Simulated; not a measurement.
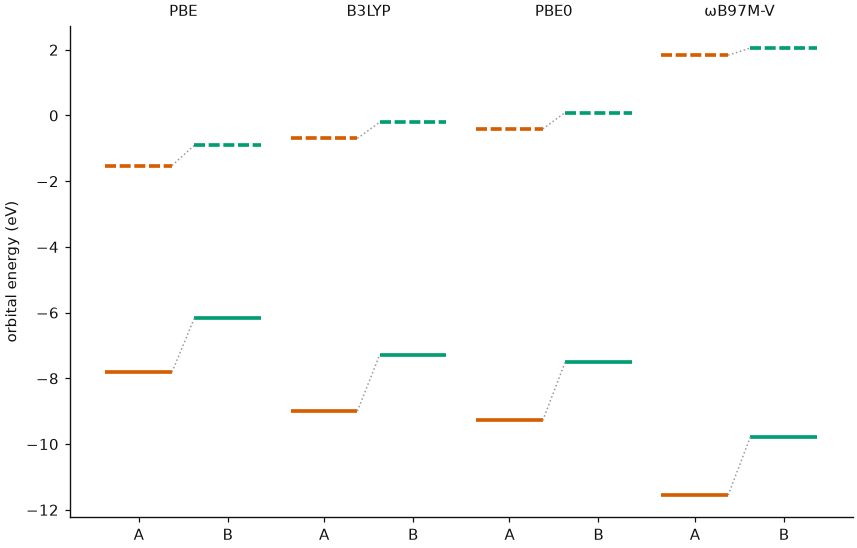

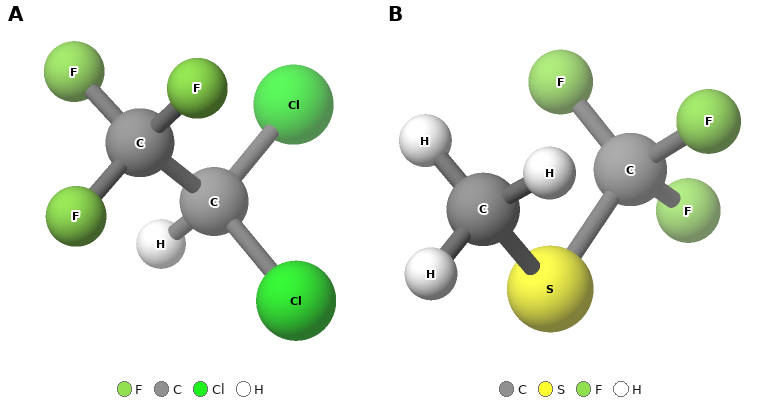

One change: A, C₂HCl₂F₃ (SMILES FC(F)(F)C(Cl)Cl), becomes B, C₂H₃F₃S (SMILES CSC(F)(F)F). CHCl₂ (bound through C) on C is replaced by CH₃S (bound through S). HOMO (solid) and LUMO (dashed) computed in def2-TZVPP at PBE0-D4/def2-TZVP geometries, both minima by their frequencies, gas phase. Empty levels above zero depend strongly on the basis.

What does the change do to HOMO and LUMO?

Answer. PBE: the HOMO rises by 1.63 eV, the LUMO rises by 0.61 eV, and the separation goes from 6.29 to 5.26 eV. B3LYP: the HOMO rises by 1.71 eV, the LUMO rises by 0.49 eV, and the separation goes from 8.30 to 7.08 eV. PBE0: the HOMO rises by 1.77 eV, the LUMO rises by 0.50 eV, and the separation goes from 8.87 to 7.60 eV. ωB97M-V: the HOMO rises by 1.78 eV, the LUMO rises by 0.22 eV, and the separation goes from 13.39 to 11.83 eV.

Do the functionals agree on the effect?

Answer. They agree on the direction for both levels; the HOMO shift lies between 1.63 and 1.78 eV and the LUMO shift between 0.22 and 0.61 eV, while the separations themselves differ by up to 7.1 eV between functionals.
